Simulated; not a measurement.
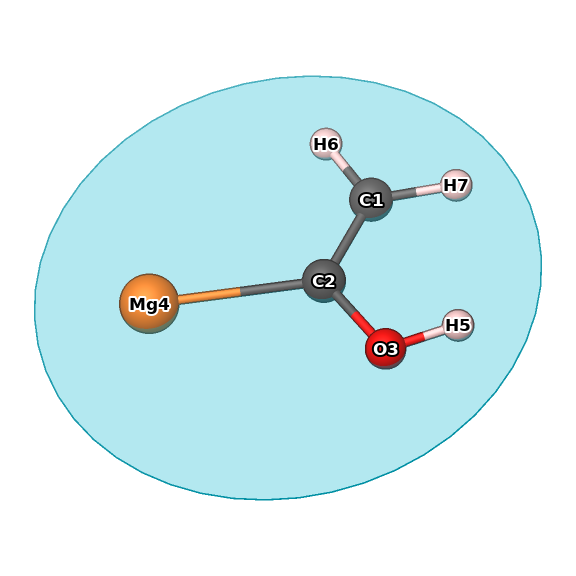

A disc through the centre of mass is drawn in. Depth is shown by fading: the farther an atom, the more it takes the colour of the background. Charge −1, singlet. The computed structure is the end point of a PBE0-D4/def2-TZVPD optimisation. No frequency run is at hand to confirm it as a minimum.

> Is the plane of the disc a mirror plane of the structure?

Yes. The reflection leaves C1, C2, O3, Mg4, H5, H6, H7 in place. The point group is Cs.

Cost: the PBE0-D4/def2-TZVPD run behind this (7 atoms in its input) took 35 s on 2 threads of Intel Xeon at 2.7 GHz. The host was shared with other jobs. The program was a development build.
